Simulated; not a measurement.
## Single-point calculation of Ga$_{3}$Sb

- system: Ga$_{3}$Sb (Pm-3n, 8 atoms in the cell)
- method: DFT r2SCAN, scalar-relativistic, plane waves, PAW, no spin polarisation

The structure was made by swapping elements on the sites of another compound; it need not be a known phase. It belongs to a series of runs on one base structure; here: A15 type (Pm-3n, No. 223). Figures and captions count atoms from 1; the log counts them from 0 in places.

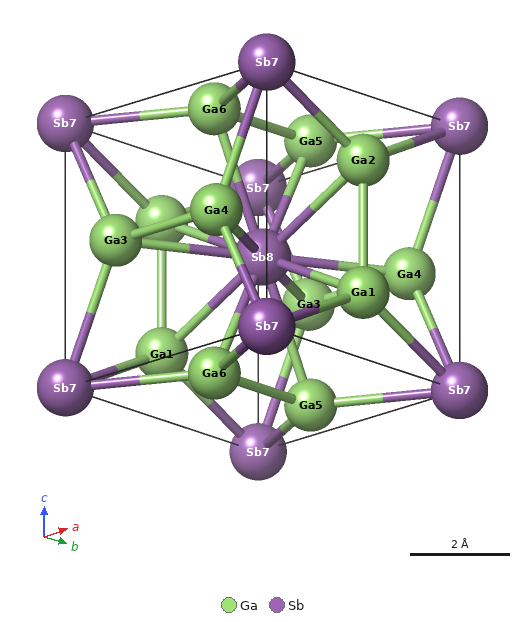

The input geometry (ball-and-stick view of the cell of the calculation, seen at an oblique angle; atoms are numbered from 1 in the order of the input). An atom can appear more than once, as a periodic image. Near neighbours in the periodic cell (some may lie outside the picture): Ga has 2 Ga at 2.83 Å and 4 Sb at 3.16 Å; Sb has 12 Ga at 3.16 Å.

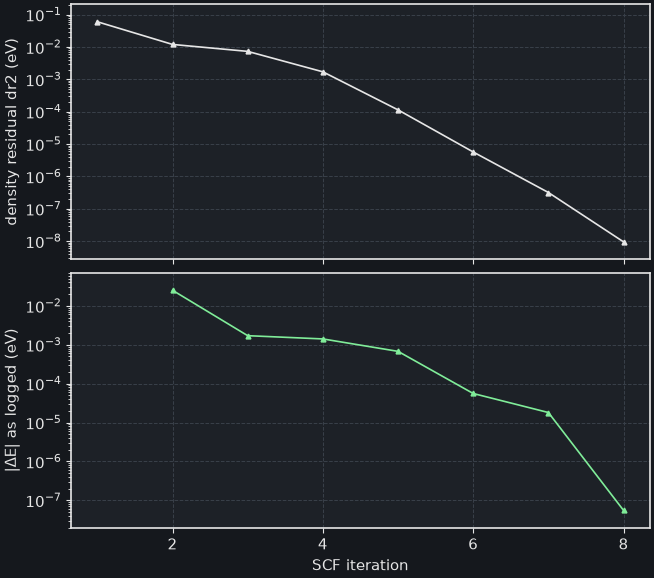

Convergence of the self-consistent field: density residual dr2 and size of the energy change against the SCF iteration. The residual falls at every step.

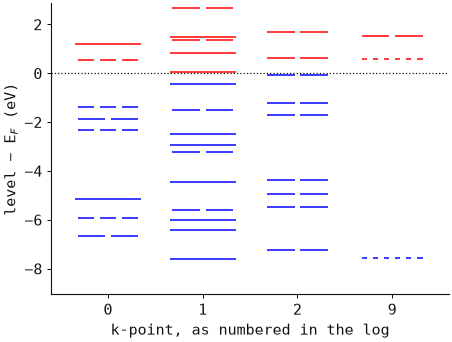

Kohn–Sham levels near the Fermi level (dotted) at the few k-points that the log prints; levels within 0.02 eV of each other stand side by side. The system is metallic on the full mesh.

The input and output of the run follow.

Input file:
```yaml
crystal:
  lattice:
    - [5.6552822814, 0.0, 0.0]
    - [0.0, 5.6552822814, 0.0]
    - [0.0, 0.0, 5.6552822814]
  atoms:
    - { symbol: Ga, position: [0.0, 0.5, 0.25] }
    - { symbol: Ga, position: [0.0, 0.5, 0.75] }
    - { symbol: Ga, position: [0.25, 0.0, 0.5] }
    - { symbol: Ga, position: [0.75, 0.0, 0.5] }
    - { symbol: Ga, position: [0.5, 0.75, 0.0] }
    - { symbol: Ga, position: [0.5, 0.25, 0.0] }
    - { symbol: Sb, position: [0.0, 0.0, 0.0] }
    - { symbol: Sb, position: [0.5, 0.5, 0.5] }
basis:
  ecutwfc: 500
kpoints:
  mp_grid: { grid: [4, 4, 4] }
hamiltonian:
  xc: r2scan
scf:
  occupations: { method: gaussian, width: 0.1 }
  lower_state_search: "off"
output:
  forces: true
  stress: true
  eigenvalues: true
```

Launched with:
```bash
dft run input.yaml --threads 1 --pin off --max-ram 3072MiB --backend cpu --events-out ev --progress --plain --runs-dir out
```

What the program printed:
```
Engine: dft, aarch64-unknown-linux-gnu
Pseudopotentials: kind: paw
Pseudopotential: Ga, paw, valence charge 13, recommended cutoff 500 eV (meta_gga), Ga.paw
Pseudopotential: Sb, paw, valence charge 15, recommended cutoff 500 eV (meta_gga), Sb.paw
Functional definition: r2SCAN
  parameter k0 = 0.174
  parameter k1 = 0.065
  parameter a1 = 4.9479
  exchange = r2scan_x(k0 = k0, k1 = k1, a1 = a1)
  correlation = r2scan_c
Crystal: 8 atoms, lattice volume = 180.868 Å³
Basis set: ecut = 500 eV, 4625 PW (Γ), exchange–correlation on 180×180×180 points (64 copies of the dense FFT grid, shifted against one another)
Bands: 65, of which v1, the nominal top of the filled ones, is band 54 counted from 1 (53 counted from 0)
Symmetry: 48 space group operations
Space group: Pm-3n (ITA 223), of the structure as read, at distance tolerance 5.7e-5 Å
k-points: 10 of 64
Non-local potential: Ga, projectors of the file, l = 0: 2, l = 1: 2, l = 2: 3, l = 3: 1
Non-local potential: Sb, projectors of the file, l = 0: 2, l = 1: 2, l = 2: 2, l = 3: 2
PAW form: soft (Blöchl's): semilocal exchange-correlation on the pseudo side does not see the compensation charge
PAW frozen core: Ga, regenerated for the run's functional (the file was generated under x = pbe(κ = 0.804, μ = 0.2195149727645171), c = pbe(β = 0.06672455060314922))
PAW frozen core: Sb, regenerated for the run's functional (the file was generated under x = pbe(κ = 0.804, μ = 0.2195149727645171), c = pbe(β = 0.06672455060314922))
PAW one-centre angular grid: Ga, 590 points (default); XC on 160 Gauss nodes
PAW one-centre angular grid: Sb, 590 points (default); XC on 160 Gauss nodes
Initial density: superposition of atomic densities (neutral atoms: chi_scale 0, normalization atom), corrected by the library's trained network
Initial wavefunctions: pseudopotential atomic-orbital guess
Functional: x = r2scan, c = r2scan; τ floored in thin density (d = 2e-4 eV/Å³)
SCF iter   1: F=-35737.724458 eV  HF=-35737.752367 eV  |F-HF|=2.79e-2  |Δ(HF+E_count)|=         —  Δρ=8.92e-3  dr2=6.02e-2  dr2_τ=1.21e-3  ethr=1.77e-3  ⟨swp⟩=5.9  Hψ=2452  notcnv=0  defer=1
preconditioner: auto → Kerker (q_TF=auto, 2.504 Å⁻¹)  [metal: Δε(μ)=0.067 eV  Ē_g=15.043 eV  σ=0.100 eV  W_gap=0.34  n_scr=56 (ndim 8)  ℏωp=25.9 eV  f_vac=0.000  D(μ)=8.65/eV (n_scr^D=80)]
SCF iter   2: F=-35737.776968 eV  HF=-35737.777427 eV  |F-HF|=4.59e-4  |Δ(HF+E_count)|=   2.51e-2  Δρ=2.60e-3  dr2=1.20e-2  dr2_τ=1.96e-4  ethr=5.57e-5  ⟨swp⟩=2.0  Hψ=1292  notcnv=0  defer=48
SCF iter   3: F=-35737.779457 eV  HF=-35737.779138 eV  |F-HF|=3.18e-4  |Δ(HF+E_count)|=   1.71e-3  Δρ=2.02e-3  dr2=7.32e-3  dr2_τ=4.30e-5  ethr=1.11e-5  ⟨swp⟩=2.4  Hψ=1105  notcnv=0  defer=48
SCF iter   4: F=-35737.780834 eV  HF=-35737.780545 eV  |F-HF|=2.89e-4  |Δ(HF+E_count)|=   1.41e-3  Δρ=8.67e-4  dr2=1.71e-3  dr2_τ=1.26e-5  ethr=6.77e-6  ⟨swp⟩=2.0  Hψ=765  notcnv=0  defer=48
SCF iter   5: F=-35737.781261 eV  HF=-35737.781221 eV  |F-HF|=3.96e-5  |Δ(HF+E_count)|=   6.76e-4  Δρ=2.27e-4  dr2=1.14e-4  dr2_τ=3.58e-7  ethr=1.58e-6  ⟨swp⟩=2.0  Hψ=782  notcnv=0  defer=48
SCF iter   6: F=-35737.781281 eV  HF=-35737.781277 eV  |F-HF|=3.97e-6  |Δ(HF+E_count)|=   5.58e-5  Δρ=5.09e-5  dr2=5.70e-6  dr2_τ=2.02e-8  ethr=1.05e-7  ⟨swp⟩=2.0  Hψ=782  notcnv=0  defer=48
SCF iter   7: F=-35737.781259 eV  HF=-35737.781259 eV  |F-HF|=1.04e-7  |Δ(HF+E_count)|=   1.81e-5  Δρ=1.10e-5  dr2=3.19e-7  dr2_τ=3.68e-9  ethr=5.28e-9  ⟨swp⟩=3.0  Hψ=1160  notcnv=0  defer=48
SCF iter   8: F=-35737.781259 eV  HF=-35737.781259 eV  |F-HF|=1.21e-9  |Δ(HF+E_count)|=   5.52e-8  Δρ=2.33e-6  dr2=9.51e-9  dr2_τ=7.41e-11  ethr=9.26e-11  ⟨swp⟩=9.8  Hψ=3109  notcnv=0
SCF 1 converged in 8 iterations: F = -35737.781259 eV  dr2 = 9.51e-9
  greatest PAW one-centre occupation: 0.994 electrons in one spin orbital (limit 2), on the Ga atom at site 1 (counted from 0), in its partial waves of l = 2
SCF converged after 8 iterations
Free energy (F): -35737.781259 eV
Harris-Foulkes:  -35737.781259 eV  (|F-HF|=1.21e-9)
Internal energy: -35737.737661 eV  (E = F + TS)
E sigma→0 (E₀):  -35737.759460 eV
Entropy (-TS):   -0.043598 eV (-5.450 meV/atom)
Fermi energy:    9.557317 eV
--- Per-component energies (eV) ---
  E_band       = -657.945458
  E_kinetic    = 1091.850902
  E_local      = -14116.482525  (includes V_loc(G=0)·N_el)
  E_nonlocal   = 3264.021946
  E_hartree    = 6569.729312
  E_xc         = -627.621977
  E_vxc        = -562.183406  (∫ρ·V_xc dr)
  E_paw        = -21195.919639  (= ΣΔE_a)
  E_vpaw       = -3508.870545  (= ΣTr[D̂ρ^β])
  E_aug_tail   = -0.000272  (compensation charges beyond the density's cutoff)
  E_vtau       = 34.266747  (kinetic-family band-sum trace: ∫τ·v_τ [+ j·A + Jᵃ·Aᵃ] dr)
  E_ewald      = -10720.409063
  E_core_change = -2.906345  (= ΣΔE_core)
  E_smearing   = -0.043598  (= −TS)
  E_closure    = 0.000000  (closes the sum)
  Σ components = -35737.781259   (vs F -35737.781259, Δ=0.00e0)
--- Forces (eV/Å), atoms counted from 1 ---
  atom   1  Ga     0.00000000     0.00000000     0.00000000
  atom   2  Ga     0.00000000     0.00000000     0.00000000
  atom   3  Ga    -0.00000000    -0.00000000     0.00000000
  atom   4  Ga    -0.00000000     0.00000000     0.00000000
  atom   5  Ga     0.00000000    -0.00000000     0.00000000
  atom   6  Ga    -0.00000000     0.00000000     0.00000000
  atom   7  Sb     0.00000000     0.00000000     0.00000000
  atom   8  Sb     0.00000000    -0.00000000    -0.00000000
  max |Σ_I F_I| component: 2.31e-17 eV/Å
--- Stress (GPa, compression-positive) ---
       -1.251856       0.000000       0.000000
        0.000000      -1.251856       0.000000
        0.000000       0.000000      -1.251856
  P = ⅓ Tr σ = -1.2519 GPa (-12.519 kbar)
--- Band table (eV; the first three rows and the last of 10) ---
  k-point 0: bands = ["-20.6206", "-20.6206", "-20.6200", "-20.6200", "-20.6200", "-20.6199", "-20.6199", "-20.6187", "-20.6187", "-20.6187", "-6.3283", "-6.3219", "-6.3219", "-6.2478", "-6.2478", "-6.2478", "-6.2143", "-6.2075", "-6.2075", "-6.2075", "-6.2025", "-6.1707", "-6.1707", "-6.1667", "-6.1667", "-6.1667", "-6.1333", "-6.1333", "-6.1333", "-6.1108", "-6.1108", "-6.0619", "-6.0619", "-6.0619", "-6.0617", "-6.0617", "-6.0617", "-5.9849", "-5.9849", "-5.9849", "-2.7398", "-0.2774", "2.9016", "2.9016", "3.6476", "3.6476", "3.6476", "4.3917", "7.2452", "7.2452", "7.2452", "7.6961", "7.6961", "8.1642", "8.1642", "8.1642", "10.1014", "10.1014", "10.1014", "10.7658", "12.9503", "12.9503", "12.9503", "13.4795", "13.4795"]
  k-point 1: bands = ["-20.6205", "-20.6204", "-20.6200", "-20.6199", "-20.6199", "-20.6199", "-20.6198", "-20.6190", "-20.6190", "-20.6189", "-6.3256", "-6.3223", "-6.2738", "-6.2588", "-6.2372", "-6.2372", "-6.2253", "-6.1977", "-6.1977", "-6.1952", "-6.1868", "-6.1688", "-6.1684", "-6.1675", "-6.1675", "-6.1656", "-6.1366", "-6.1325", "-6.1325", "-6.1161", "-6.1143", "-6.0844", "-6.0844", "-6.0627", "-6.0627", "-6.0604", "-6.0603", "-6.0331", "-5.9820", "-5.9820", "-2.4574", "-0.6531", "1.9529", "3.1594", "3.5526", "3.9519", "3.9519", "5.1111", "6.3458", "6.3458", "6.6370", "7.0644", "8.0467", "8.0467", "9.1273", "9.6221", "10.3946", "10.9305", "10.9305", "11.0579", "12.2179", "12.2179", "12.5398", "13.4951", "14.1176"]
  k-point 2: bands = ["-20.6202", "-20.6202", "-20.6200", "-20.6200", "-20.6195", "-20.6195", "-20.6194", "-20.6194", "-20.6194", "-20.6194", "-6.3237", "-6.3237", "-6.2517", "-6.2517", "-6.2278", "-6.2278", "-6.1865", "-6.1865", "-6.1790", "-6.1790", "-6.1682", "-6.1682", "-6.1600", "-6.1600", "-6.1539", "-6.1539", "-6.1424", "-6.1424", "-6.1274", "-6.1274", "-6.1256", "-6.1256", "-6.1194", "-6.1194", "-6.0637", "-6.0637", "-6.0591", "-6.0591", "-5.9795", "-5.9795", "-1.6550", "-1.6550", "2.3176", "2.3176", "4.0628", "4.0628", "4.6346", "4.6346", "5.1783", "5.1783", "7.8561", "7.8561", "8.3297", "8.3297", "9.4991", "9.4991", "10.1882", "10.1882", "11.2500", "11.2500", "12.6814", "12.6814", "14.3468", "14.3468", "14.3868"]
  k-point 9: bands = ["-20.6199", "-20.6199", "-20.6199", "-20.6199", "-20.6195", "-20.6195", "-20.6195", "-20.6195", "-20.6195", "-20.6195", "-6.1924", "-6.1924", "-6.1924", "-6.1924", "-6.1924", "-6.1924", "-6.1665", "-6.1665", "-6.1665", "-6.1665", "-6.1665", "-6.1665", "-6.1518", "-6.1518", "-6.1482", "-6.1482", "-6.1482", "-6.1482", "-6.1278", "-6.1278", "-6.1278", "-6.1278", "-6.1278", "-6.1278", "-6.1187", "-6.1187", "-6.1187", "-6.1187", "-6.1187", "-6.1187", "-0.7064", "-0.7064", "1.9835", "1.9835", "1.9835", "1.9835", "1.9835", "1.9835", "10.1409", "10.1409", "10.1409", "10.1409", "10.1409", "10.1409", "11.0717", "11.0717", "12.4580", "12.4581", "12.4581", "12.4581", "12.4819", "12.4819", "12.4819", "12.4819", "12.4819"]
```

Summary:

| quantity | value |
| --- | --- |
| outcome | converged |
| space group (tolerance 0.01 Å) | Pm-3n (223) |
| electrons treated | 108 |
| free energy | −35737.7813 eV |
| Fermi energy | 9.557 eV |
| gap on the k-point mesh | none (metallic) |
| pressure | −1.25 GPa |
| largest force (length of the vector) | under 0.001 eV/Å |
| hardware | 1 thread of Arm Neoverse V2, 24 GiB of memory available, shared host |
| wall time | 21 s |
| peak memory | 0.84 GiB |
